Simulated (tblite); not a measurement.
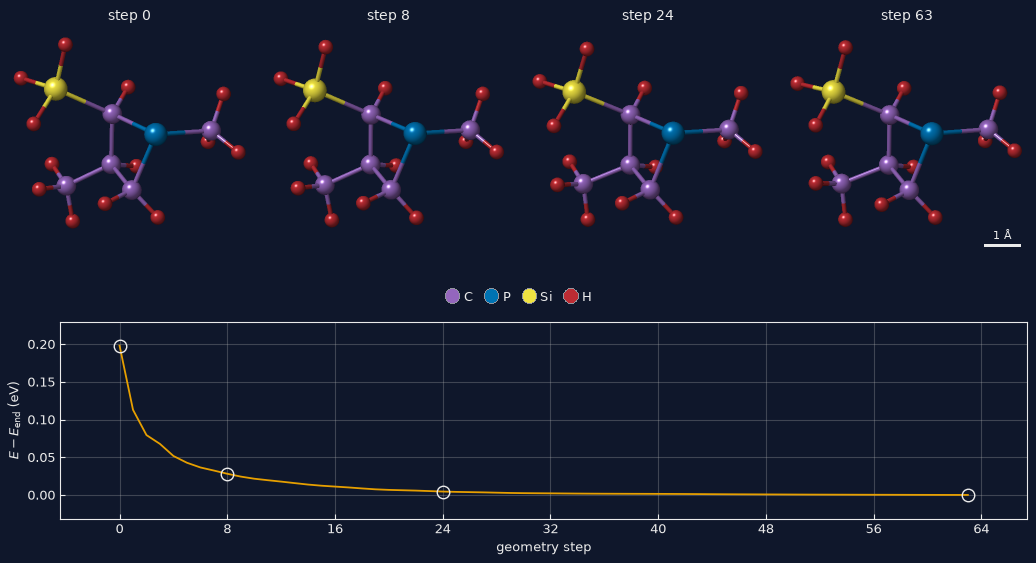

Frames of a relaxation of C5H13PSi, marked on the history of the run. The picture is a ball-and-stick view, seen at a tilt.

Theory: tblite 0.8.0, GFN2-xTB geometry optimisation, gas phase. 

What happens along the run?

The largest moves after the best rigid fit, 0.18 Å, are those of H atoms. By element the largest moves are H 0.18 Å, Si 0.10 Å, C 0.09 Å, P 0.06 Å. Near-neighbour distances that change, for instance: C–P 1.828 → 1.874 Å, C–C 1.576 → 1.535 Å, C–P 1.846 → 1.884 Å, H–Si 1.492 → 1.464 Å. Bond angles that change, for instance: C–C–C 122.0° → 117.4°, P–C–Si 113.6° → 109.2°, C–Si–H 111.3° → 107.0°. The energy falls by 0.198 eV in 63 geometry steps. The run took 0.49 s on 1 thread of Arm Neoverse V1, on a shared host. From step 0 to 8: an H atom moves most (0.09 Å), energy −0.170 eV. From step 8 to 24: an H atom moves most (0.10 Å), energy −0.024 eV. From step 24 to 63: an H atom moves most (0.09 Å), energy −0.005 eV.
